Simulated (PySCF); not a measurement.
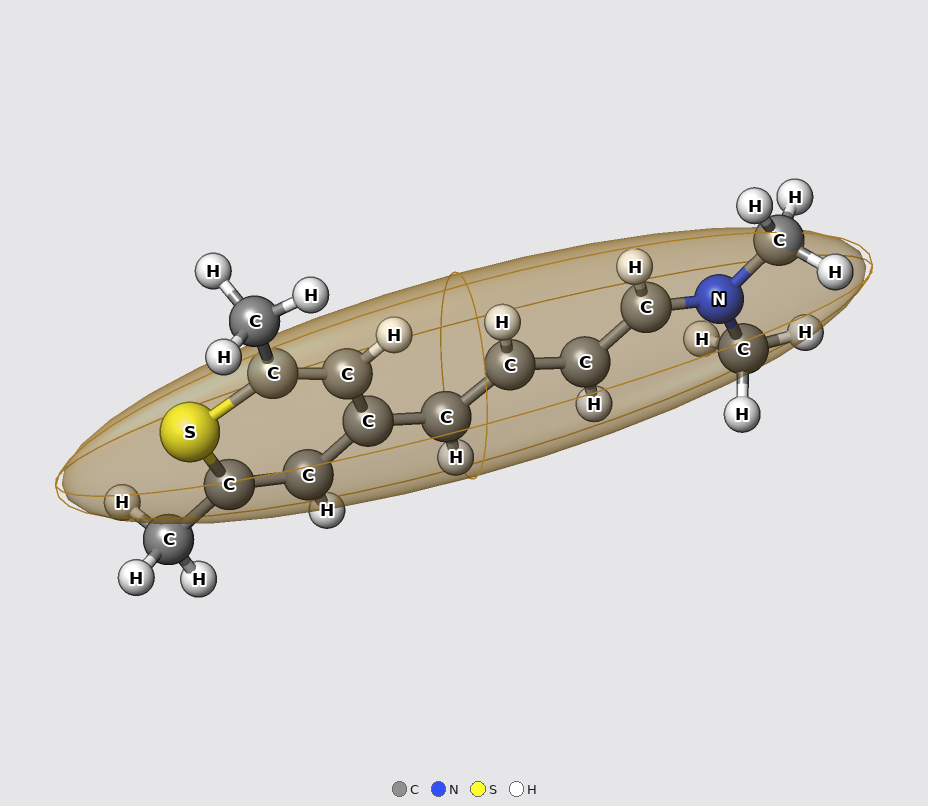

The ellipsoid shows the static dipole polarisability: its half-axes are proportional to the principal values. Charge +1, singlet. Computed geometry: GFN2-xTB optimisation. No frequency run is at hand to confirm it as a minimum. Level of theory: PBE/6-31G* (PySCF 2.14.0).

Give the principal values, the mean and the anisotropy.

Principal values 78.5, 167.4, 511.7 bohr³; mean 252.5 bohr³ (37.42 Å³); anisotropy 396.3 bohr³, so the longest axis is 6.52 times the shortest.

Time and hardware: the TDDFT PBE/6-31G* run behind this (33 atoms in its input) took 20 s (wall time) on one thread of Arm Neoverse V2, with a peak memory of 0.53 GiB. The host was shared with other jobs, which can slow a run.
